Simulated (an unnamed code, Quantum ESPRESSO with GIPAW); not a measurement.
# ²³Na NMR of Na₈Si₃P₂O₁₅ glass, atom by atom

Phosphosilicate glass of composition Na₈Si₃P₂O₁₅, as a cell of 28 atoms that classical molecular dynamics quenched from the melt and PBE relaxed. Each point is one Na atom, with its shielding from a GIPAW calculation (PBE, Quantum ESPRESSO), turned into a shift against Na⁺ in water by a line through measured crystals, and its coupling from the field gradient by the unnamed code. The number in square brackets counts the bonded anions.

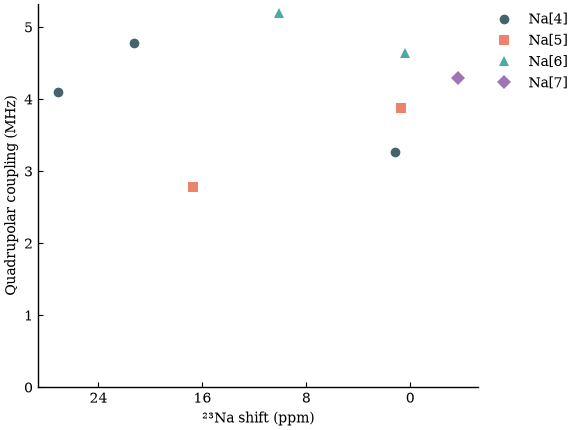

Na[4] averages 16.5 ppm and Na[6] 5.3 ppm. They overlap on this axis, so a line's position alone doesn't always tell them apart. With so few atoms and so fast a quench the model tells how the surroundings show in the spectrum, not how common each is in a real glass.

Wall times in the study that this comes from, which may hold more runs than are used here (PBE, Na8Si3P2O15, 28 atoms, k-mesh 2×2×2), on shared hosts:

| program | run | cutoff | hardware | wall time |
| --- | --- | --- | --- | --- |
| unnamed code | cell relaxation | 420 eV | 4 threads of Arm Neoverse V1 | 2.6 min |
| unnamed code | SCF and fields at the nuclei | 420 eV | 4 threads of Arm Neoverse V1 | 12 s |

Each time is that of one step. Some steps read the files of earlier runs, which need not all be listed here.

[This study's Quantum ESPRESSO runs used a patched development version (8.0dev).]
